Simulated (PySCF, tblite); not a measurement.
# CH5B: deprotonation, part 3 of 4

tblite 0.8.0 and PySCF 2.14.0. Atoms count from 0. The steps go on from the part before.

## Step 16: Harmonic vibrations (CH₄B−, multiplicity 1): PBE0-D3(BJ)/ma-def2-SVP

The job: settings as JSON, then the geometry in Å.

```
{"job": {"xc": "PBE0", "basis": "ma-def2-SVP", "d3": "d3bj", "grid": 2, "kind": "hessian"}, "charge": -1, "multiplicity": 1}
B      0.933003     0.454435    -0.079535
C     -0.516614    -0.231454    -0.099094
H      0.717441     1.663220     0.177179
H     -0.990359    -0.076931     0.899053
H     -0.560714    -1.307124    -0.325236
H     -1.174435     0.298144    -0.827853
```

Standard output:

```text
coarse grid: 4656 points
cycle   1  E = -65.0252301721  dE = -6.429e-02  |g| = 4.235e-01  |ddm| = 2.316e+00
cycle   2  E = -64.7653900971  dE =  2.598e-01  |g| = 7.812e-01  |ddm| = 5.527e+01
cycle   3  E = -65.1042696349  dE = -3.389e-01  |g| = 1.194e-01  |ddm| = 5.371e+01
cycle   4  E = -65.1108264414  dE = -6.557e-03  |g| = 4.533e-02  |ddm| = 1.607e+00
cycle   5  E = -65.1114531006  dE = -6.267e-04  |g| = 2.652e-03  |ddm| = 2.310e-01
cycle   6  E = -65.1114589017  dE = -5.801e-06  |g| = 8.483e-04  |ddm| = 5.380e-02
final grid: 43904 points
cycle   7  E = -65.1219159685  dE = -1.118e-05  |g| = 3.628e-03  |ddm| = 1.445e-01
cycle   8  E = -65.1219143813  dE =  1.587e-06  |g| = 4.422e-03  |ddm| = 5.834e-02
cycle   9  E = -65.1219197921  dE = -5.411e-06  |g| = 1.964e-04  |ddm| = 8.668e-03
cycle  10  E = -65.1219198179  dE = -2.586e-08  |g| = 1.575e-04  |ddm| = 1.115e-02
cycle  11  E = -65.1219198327  dE = -1.482e-08  |g| = 2.343e-05  |ddm| = 3.482e-03
cycle  12  E = -65.1219198338  dE = -1.038e-09  |g| = 6.270e-06  |ddm| = 2.168e-03
cycle  13  E = -65.1219198338  dE = -5.788e-11  |g| = 1.388e-06  |ddm| = 4.567e-04
converged SCF energy = -65.1219198338

mode    cm-1
  1    -163.1
  2     675.9
  3     725.7
  4     873.9
  5    1043.6
  6    1227.1
  7    1386.2
  8    1445.5
  9    2227.2
 10    2910.8
 11    2985.1
 12    3102.5
ZPE 112.248  H(298)-E 124.701  G(298)-E 51.681 kJ/mol  S 244.91 J/(mol K)
```

It took 13 s on 1 thread of INTEL XEON PLATINUM 8581C at 2.30GHz, shared host; peak memory 0.82 GiB.

Zero-point energy 112.25 kJ/mol (xTB gave 102.78). The log holds an imaginary mode, so this geometry is no minimum and the value is not that of one.

## Step 17: Relaxing the molecule at PBE0-D3(BJ)/ma-def2-SVP

This step treats CH₄B−.

The job: settings as JSON, then the geometry in Å.

```
{"job": {"xc": "PBE0", "basis": "ma-def2-SVP", "d3": "d3bj", "grid": 1, "kind": "geom"}, "charge": -1, "multiplicity": 1}
B      0.931316     0.459866    -0.106100
C     -0.514931    -0.235701    -0.079488
H      0.727255     1.633975     0.323973
H     -1.100112    -0.050521     0.860279
H     -0.559620    -1.310334    -0.310412
H     -1.077200     0.295434    -0.893959
```

Standard output:

```text
step   0  E = -65.12186568  max force = 0.003804
step   1  E = -65.10534499  max force = 0.057359
step   2  E = -65.11835274  max force = 0.023583
step   3  E = -65.12124952  max force = 0.010918
step   4  E = -65.12187361  max force = 0.004625
step   5  E = -65.12196142  max force = 0.001849
step   6  E = -65.12197829  max force = 0.000265
step   7  E = -65.12197946  max force = 0.000191
optimisation converged
```

Wall time 4 s (1 thread of INTEL XEON PLATINUM 8581C at 2.30GHz, shared host).

Step by step: (the energy doesn't fall at every step)

| step | energy from step 0 (eV) | largest force component (eV/Å) |
| --- | --- | --- |
| 0 | 0.0000 | 0.1956 |
| 1 | 0.4496 | 2.9495 |
| 2 | 0.0956 | 1.2127 |
| 3 | 0.0168 | 0.5614 |
| 4 | -0.0002 | 0.2378 |
| 5 | -0.0026 | 0.0951 |
| 6 | -0.0031 | 0.0136 |
| 7 | -0.0031 | 0.0098 |

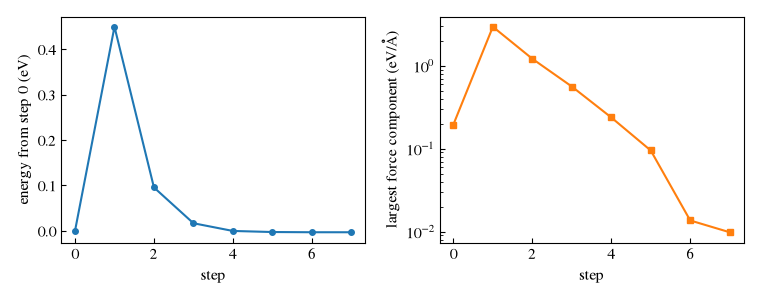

Energy and force, step by step.

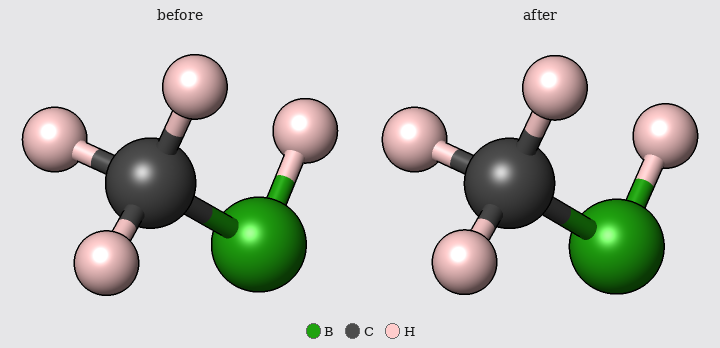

Before and after, at one scale.

Close pairs (by a distance rule), those that changed most:

| bond | before (Å) | after (Å) | change (Å) |
| --- | --- | --- | --- |
| B0–H2 | 1.267 | 1.254 | -0.013 |
| C1–H3 | 1.122 | 1.116 | -0.007 |
| C1–H5 | 1.123 | 1.116 | -0.007 |
| B0–C1 | 1.605 | 1.602 | -0.003 |
| C1–H4 | 1.100 | 1.100 | +0.000 |

The end geometry stands in the next job.

| at the end point | value |
| --- | --- |
| point group (found at 0.08 Å tolerance) | C1 |
| rotational constants (GHz, main isotopes) | 113.0, 23.173, 21.847 |

## Step 18: Harmonic vibrations (CH4B−, multiplicity 1): PBE0-D3(BJ)/ma-def2-SVP

The job: settings as JSON, then the geometry in Å.

```
{"job": {"xc": "PBE0", "basis": "ma-def2-SVP", "d3": "d3bj", "grid": 2, "kind": "hessian"}, "charge": -1, "multiplicity": 1}
B      0.927409     0.449405    -0.115292
C     -0.523118    -0.230418    -0.077369
H      0.758302     1.615003     0.315670
H     -1.092970    -0.039255     0.862538
H     -0.581633    -1.304754    -0.307184
H     -1.081260     0.302701    -0.884067
```

Standard output:

```text
coarse grid: 4656 points
cycle   1  E = -65.0253502998  dE = -6.310e-02  |g| = 4.235e-01  |ddm| = 2.318e+00
cycle   2  E = -64.7669945731  dE =  2.584e-01  |g| = 7.801e-01  |ddm| = 5.527e+01
cycle   3  E = -65.1043732040  dE = -3.374e-01  |g| = 1.190e-01  |ddm| = 5.367e+01
cycle   4  E = -65.1108591699  dE = -6.486e-03  |g| = 4.551e-02  |ddm| = 1.614e+00
cycle   5  E = -65.1114902065  dE = -6.310e-04  |g| = 2.655e-03  |ddm| = 2.330e-01
cycle   6  E = -65.1114960463  dE = -5.840e-06  |g| = 8.523e-04  |ddm| = 5.689e-02
final grid: 43904 points
cycle   7  E = -65.1219776930  dE = -1.111e-05  |g| = 3.635e-03  |ddm| = 1.447e-01
cycle   8  E = -65.1219759955  dE =  1.698e-06  |g| = 4.457e-03  |ddm| = 6.286e-02
cycle   9  E = -65.1219815558  dE = -5.560e-06  |g| = 2.117e-04  |ddm| = 1.081e-02
cycle  10  E = -65.1219815848  dE = -2.897e-08  |g| = 1.529e-04  |ddm| = 1.113e-02
cycle  11  E = -65.1219815992  dE = -1.438e-08  |g| = 2.459e-05  |ddm| = 3.611e-03
cycle  12  E = -65.1219816003  dE = -1.101e-09  |g| = 8.246e-06  |ddm| = 2.253e-03
cycle  13  E = -65.1219816004  dE = -8.572e-11  |g| = 1.604e-06  |ddm| = 5.427e-04
converged SCF energy = -65.1219816004

mode    cm-1
  1     161.7
  2     629.4
  3     747.6
  4     878.5
  5    1041.7
  6    1228.2
  7    1380.2
  8    1446.9
  9    2229.5
 10    2903.7
 11    2980.9
 12    3102.9
ZPE 112.037  H(298)-E 124.531  G(298)-E 51.449 kJ/mol  S 245.12 J/(mol K)
```

Run time: 13 s. Hardware: 1 thread of INTEL XEON PLATINUM 8581C at 2.30GHz, shared host; peak memory 0.82 GiB.

Zero-point energy 112.04 kJ/mol (xTB gave 102.78).

## Step 19: Single point (CH₄B−, multiplicity 1): M06-2X/ma-def2-TZVP

Geometry: PBE0-D3(BJ)/ma-def2-SVP.

The job: settings as JSON, then the geometry in Å.

```
{"job": {"kind": "sp", "xc": "M06-2X", "basis": "ma-def2-TZVP", "grid": 3}, "charge": -1, "multiplicity": 1}
B      0.927409     0.449405    -0.115292
C     -0.523118    -0.230418    -0.077369
H      0.758302     1.615003     0.315670
H     -1.092970    -0.039255     0.862538
H     -0.581633    -1.304754    -0.307184
H     -1.081260     0.302701    -0.884067
```

Standard output:

```text
coarse grid: 20248 points
cycle   1  E = -65.1742175141  dE = -2.118e-02  |g| = 3.901e-01  |ddm| = 1.598e+00
cycle   2  E = -64.9792672560  dE =  1.950e-01  |g| = 6.721e-01  |ddm| = 7.136e+01
cycle   3  E = -65.2368111892  dE = -2.575e-01  |g| = 1.218e-01  |ddm| = 6.901e+01
cycle   4  E = -65.2442748760  dE = -7.464e-03  |g| = 4.391e-02  |ddm| = 1.334e+00
cycle   5  E = -65.2450218926  dE = -7.470e-04  |g| = 5.680e-03  |ddm| = 2.928e-01
cycle   6  E = -65.2450790937  dE = -5.720e-05  |g| = 1.768e-03  |ddm| = 4.497e-01
cycle   7  E = -65.2450867049  dE = -7.611e-06  |g| = 6.388e-04  |ddm| = 2.429e-01
final grid: 67400 points
cycle   8  E = -65.2453835713  dE = -5.320e-06  |g| = 1.749e-03  |ddm| = 1.132e-01
cycle   9  E = -65.2453837169  dE = -1.456e-07  |g| = 1.918e-03  |ddm| = 1.477e-02
cycle  10  E = -65.2453850999  dE = -1.383e-06  |g| = 1.329e-04  |ddm| = 2.612e-02
cycle  11  E = -65.2453851557  dE = -5.581e-08  |g| = 5.513e-05  |ddm| = 1.812e-02
cycle  12  E = -65.2453851669  dE = -1.114e-08  |g| = 2.457e-05  |ddm| = 8.484e-03
cycle  13  E = -65.2453851689  dE = -2.051e-09  |g| = 7.460e-06  |ddm| = 4.327e-03
converged SCF energy = -65.2453851689
```

It took 2.8 s on 1 thread of INTEL XEON PLATINUM 8581C at 2.30GHz, shared host.

## Step 20: Single point (CH₄B radical): M06-2X/ma-def2-TZVP

Geometry: PBE0-D3(BJ)/ma-def2-SVP, that of another charge or spin state.

The job, as its differences from that of step 19:

```diff
@@ -1,2 +1,2 @@
-{"job": {"kind": "sp", "xc": "M06-2X", "basis": "ma-def2-TZVP", "grid": 3}, "charge": -1, "multiplicity": 1}
+{"job": {"kind": "sp", "xc": "M06-2X", "basis": "ma-def2-TZVP", "grid": 3}, "charge": 0, "multiplicity": 2}
 B      0.927409     0.449405    -0.115292
```

Standard output:

```text
final grid: 67400 points
cycle   1  E = -65.2259612710  dE = -3.772e-02  |g| = 1.388e-01  |ddm| = 1.599e+00
cycle   2  E = -65.2355574762  dE = -9.596e-03  |g| = 8.020e-02  |ddm| = 2.661e-01
cycle   3  E = -65.2400315536  dE = -4.474e-03  |g| = 6.332e-03  |ddm| = 8.379e-02
cycle   4  E = -65.2400986030  dE = -6.705e-05  |g| = 3.658e-03  |ddm| = 2.399e-02
cycle   5  E = -65.2401111525  dE = -1.255e-05  |g| = 1.209e-03  |ddm| = 9.517e-03
cycle   6  E = -65.2401127697  dE = -1.617e-06  |g| = 2.663e-04  |ddm| = 4.531e-03
cycle   7  E = -65.2401128854  dE = -1.157e-07  |g| = 9.346e-05  |ddm| = 9.129e-04
cycle   8  E = -65.2401129077  dE = -2.223e-08  |g| = 4.567e-05  |ddm| = 2.612e-04
cycle   9  E = -65.2401129149  dE = -7.278e-09  |g| = 1.956e-05  |ddm| = 1.441e-04
converged SCF energy = -65.2401129149
```

Run time: 4.9 s. Hardware: 1 thread of INTEL XEON PLATINUM 8581C at 2.30GHz, shared host.

## Step 21: Deprotonation: M06-2X/ma-def2-TZVP

This step combines the energies above: geometries from PBE0-D3(BJ)/ma-def2-SVP, zero-point and thermal terms from PBE0-D3(BJ)/ma-def2-SVP.

The job: settings as JSON, then the geometry in Å.

```
{"job": {"kind": "ac", "geom": {"xc": "PBE0", "basis": "ma-def2-SVP", "d3": "d3bj", "grid": 1}, "hess": 1, "level": {"xc": "M06-2X", "basis": "ma-def2-TZVP", "grid": 3}}, "charge": 0, "multiplicity": 1}
B      0.875429     0.099023     0.002737
C     -0.663660    -0.097801    -0.069609
H      1.609618    -0.827773     0.267030
H      1.371234     1.196110    -0.132871
H     -0.981726     0.061901     0.984094
H     -0.993622    -1.113790    -0.331547
H     -1.205629     0.651111    -0.665307
```

Output (the driver's rows laid out field by field):

```text
deprotonation site by site, M06-2X/ma-def2-TZVP // PBE0-D3(BJ)/ma-def2-SVP

row 1
  formula                 CH4B
  charge                  -1
  multiplicity            1
  smiles                  B[CH2-]
  kept                    yes
  pieces                  1
  point_group             C2v
  atom                    1
  element                 C
  electronic              1550.88
  enthalpy                1522.24
  free_energy             1495.22
  vertical_detachment_ev  1.874
  share_gas               1.0

row 2
  formula                 CH4B
  charge                  -1
  multiplicity            1
  kept                    yes
  pieces                  1
  point_group             C1
  atom                    0
  element                 B
  electronic              1775.36
  enthalpy                1747.73
  free_energy             1715.97
  vertical_detachment_ev  0.143
  share_gas               2.12e-39
```

Run time: 92 s. Hardware: 1 thread of INTEL XEON PLATINUM 8581C at 2.30GHz, shared host.

Energy needed to remove a proton (kJ/mol, gas phase, 298 K for the thermal columns):

| site | product | electronic | enthalpy | free energy |
| --- | --- | --- | --- | --- |
| C1 | B[CH2-] | 1550.9 | 1522.2 | 1495.2 |
| B0 | CH4B | 1775.4 | 1747.7 | 1716.0 |

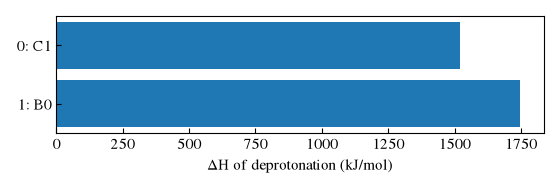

Energy needed to remove a proton, as enthalpies.

## Step 22: Single point (CH5B): wavefunction

Geometry: PBE0-D3(BJ)/ma-def2-SVP.

The job: settings as JSON, then the geometry in Å.

```
{"job": {"kind": "sp", "xc": "CCSD(T)", "basis": "ma-def2-TZVP", "grid": 2}, "charge": 0, "multiplicity": 1}
B      0.875429     0.099023     0.002737
C     -0.663660    -0.097801    -0.069609
H      1.609618    -0.827773     0.267030
H      1.371234     1.196110    -0.132871
H     -0.981726     0.061901     0.984094
H     -0.993622    -1.113790    -0.331547
H     -1.205629     0.651111    -0.665307
```

With the program's defaults for keys left out, this is: wavefunction single point, frozen core, gas phase.

Standard output:

```text
final grid: 49280 points
cycle   1  E = -65.4408272540  dE = -6.143e-02  |g| = 2.381e-01  |ddm| = 1.481e+00
cycle   2  E = -65.4639258545  dE = -2.310e-02  |g| = 6.060e-02  |ddm| = 2.549e-01
cycle   3  E = -65.4658032228  dE = -1.877e-03  |g| = 1.051e-02  |ddm| = 8.829e-02
cycle   4  E = -65.4658646336  dE = -6.141e-05  |g| = 2.359e-03  |ddm| = 1.461e-02
cycle   5  E = -65.4658685828  dE = -3.949e-06  |g| = 6.002e-04  |ddm| = 4.212e-03
cycle   6  E = -65.4658688852  dE = -3.023e-07  |g| = 1.198e-04  |ddm| = 1.480e-03
cycle   7  E = -65.4658688972  dE = -1.205e-08  |g| = 1.872e-05  |ddm| = 3.143e-04
cycle   8  E = -65.4658688974  dE = -2.198e-10  |g| = 4.988e-06  |ddm| = 3.412e-05
converged SCF energy = -65.4658688974
E(HF, exact integrals) = -65.4658715694
E(MP2) = -65.7410999109
E(CCSD) = -65.7754071311
E(CCSD(T)) = -65.7849579737
T1 diagnostic = 0.0095
```

It took 9.4 s on 1 thread of INTEL XEON PLATINUM 8581C at 2.30GHz, shared host; peak memory 0.81 GiB.

## Step 23: Single point (CH4B−, B[CH2-], multiplicity 1): wavefunction

Geometry: PBE0-D3(BJ)/ma-def2-SVP.

The job: settings as JSON, then the geometry in Å.

```
{"job": {"kind": "sp", "xc": "CCSD(T)", "basis": "ma-def2-TZVP", "grid": 2}, "charge": -1, "multiplicity": 1}
B      0.860853     0.093797    -0.029982
C     -0.560179    -0.128543    -0.300320
H      1.623618    -0.826283     0.297125
H      1.382256     1.214792    -0.112889
H     -1.046434    -1.115844    -0.233466
H     -1.257782     0.673686    -0.592715
```

Level: wavefunction single point, frozen core, gas phase.

Standard output:

```text
final grid: 43904 points
cycle   1  E = -64.8122862817  dE = -8.021e-02  |g| = 3.333e-01  |ddm| = 1.475e+00
cycle   2  E = -64.8494645437  dE = -3.718e-02  |g| = 1.652e-01  |ddm| = 4.250e-01
cycle   3  E = -64.8571566984  dE = -7.692e-03  |g| = 3.721e-02  |ddm| = 1.211e-01
cycle   4  E = -64.8579411798  dE = -7.845e-04  |g| = 1.048e-02  |ddm| = 5.451e-02
cycle   5  E = -64.8580043963  dE = -6.322e-05  |g| = 3.594e-03  |ddm| = 1.176e-02
cycle   6  E = -64.8580243030  dE = -1.991e-05  |g| = 1.315e-03  |ddm| = 1.018e-02
cycle   7  E = -64.8580265279  dE = -2.225e-06  |g| = 1.847e-04  |ddm| = 4.310e-03
cycle   8  E = -64.8580265623  dE = -3.443e-08  |g| = 4.191e-05  |ddm| = 6.442e-04
cycle   9  E = -64.8580265643  dE = -1.974e-09  |g| = 1.085e-05  |ddm| = 1.880e-04
converged SCF energy = -64.8580265643
E(HF, exact integrals) = -64.8580384102
E(MP2) = -65.1542012227
E(CCSD) = -65.1814929553
E(CCSD(T)) = -65.1952601733
T1 diagnostic = 0.0146
```

Run time: 7.8 s. Hardware: 1 thread of INTEL XEON PLATINUM 8581C at 2.30GHz, shared host; peak memory 0.75 GiB.

## Step 24: Single point (CH₄B−, multiplicity 1): wavefunction

Geometry: PBE0-D3(BJ)/ma-def2-SVP.

The job: settings as JSON, then the geometry in Å.

```
{"job": {"kind": "sp", "xc": "CCSD(T)", "basis": "ma-def2-TZVP", "grid": 2}, "charge": -1, "multiplicity": 1}
B      0.927409     0.449405    -0.115292
C     -0.523118    -0.230418    -0.077369
H      0.758302     1.615003     0.315670
H     -1.092970    -0.039255     0.862538
H     -0.581633    -1.304754    -0.307184
H     -1.081260     0.302701    -0.884067
```

Level: wavefunction single point, frozen core, gas phase.

Standard output:

```text
final grid: 43904 points
cycle   1  E = -64.7351973850  dE = -3.523e-02  |g| = 2.755e-01  |ddm| = 1.707e+00
cycle   2  E = -64.7713341423  dE = -3.614e-02  |g| = 1.137e-01  |ddm| = 1.143e+00
cycle   3  E = -64.7766577910  dE = -5.324e-03  |g| = 3.539e-02  |ddm| = 2.644e-01
cycle   4  E = -64.7779680705  dE = -1.310e-03  |g| = 1.123e-02  |ddm| = 2.420e-01
cycle   5  E = -64.7781925210  dE = -2.245e-04  |g| = 5.667e-03  |ddm| = 1.497e-01
cycle   6  E = -64.7782560536  dE = -6.353e-05  |g| = 2.027e-03  |ddm| = 1.130e-01
cycle   7  E = -64.7782707696  dE = -1.472e-05  |g| = 6.171e-04  |ddm| = 9.570e-02
cycle   8  E = -64.7782725970  dE = -1.827e-06  |g| = 2.019e-04  |ddm| = 4.297e-02
cycle   9  E = -64.7782728181  dE = -2.211e-07  |g| = 7.791e-05  |ddm| = 1.445e-02
cycle  10  E = -64.7782728460  dE = -2.793e-08  |g| = 2.784e-05  |ddm| = 4.905e-03
cycle  11  E = -64.7782728485  dE = -2.554e-09  |g| = 1.197e-05  |ddm| = 9.244e-04
converged SCF energy = -64.7782728485
E(HF, exact integrals) = -64.7782472308
E(MP2) = -65.0647162011
E(CCSD) = -65.0983987767
E(CCSD(T)) = -65.1110555850
T1 diagnostic = 0.0177
```

Wall time 9.3 s (1 thread of INTEL XEON PLATINUM 8581C at 2.30GHz, shared host); peak memory 0.69 GiB.

(Part 3 of 4 ends here.)

Hardware for the timed runs behind this: one thread of Intel Xeon Platinum 8581C. The machines were shared with other jobs.
